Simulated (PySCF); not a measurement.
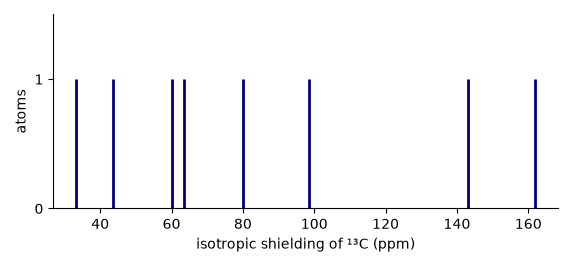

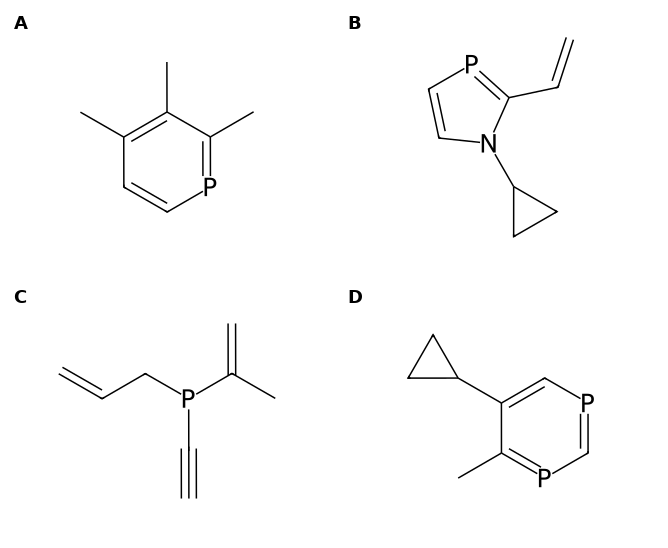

The sticks are computed shieldings of one of the molecules, for one fixed geometry (GFN2-xTB) with near-equal lines merged to their mean. Low shielding means a high chemical shift. Method: GIAO PBE0/pcSseg-1 NMR shielding, non-relativistic, gas phase (PySCF 2.14.0).

### Match the spectrum to a structure.

C, `C#CP(CC=C)C(=C)C`. Its 8 C atoms give lines at 33.2, 43.5, 60.0, 63.6, 80.1, 98.5, 143.2, 161.9 ppm.

The geometry is semi-empirical. Around P such bond lengths and angles can be off by a tenth of an ångström or more and by several degrees, and values that hang on the shape move with them.

Run times: 4 timed runs behind this (PBE0/pcSseg-1 NMR shielding; inputs of 20 atoms) took 2 to 2.4 min of wall time each, on one thread (processor not recorded).
